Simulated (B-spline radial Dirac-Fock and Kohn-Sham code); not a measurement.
Neutral Ac. Method: Dirac partial waves in the static Dirac–Fock field with Furness–McCarthy exchange, no polarisation or absorption (computed with a radial B-spline solver).

Predict the main features of the following plot. Integrated elastic and transport cross sections for electrons against energy.

The elastic and first transport cross sections are 62.0 and 24.6 bohr² at 50.0 eV, 9.41 and 0.906 bohr² at 3.00 keV and 0.642 and 0.00124 bohr² at 300 keV. Their ratio goes from 2.5 through a lowest value of 2.4 at 100 eV and then grows to 520 as the scattering turns forward. The model is rough under about 200 eV.

The result:

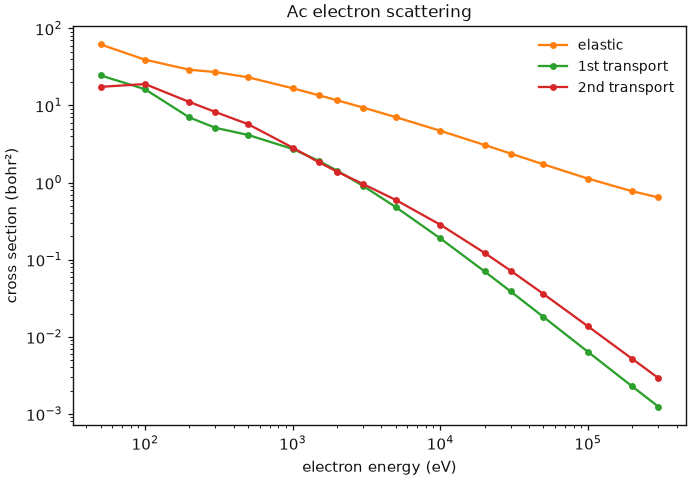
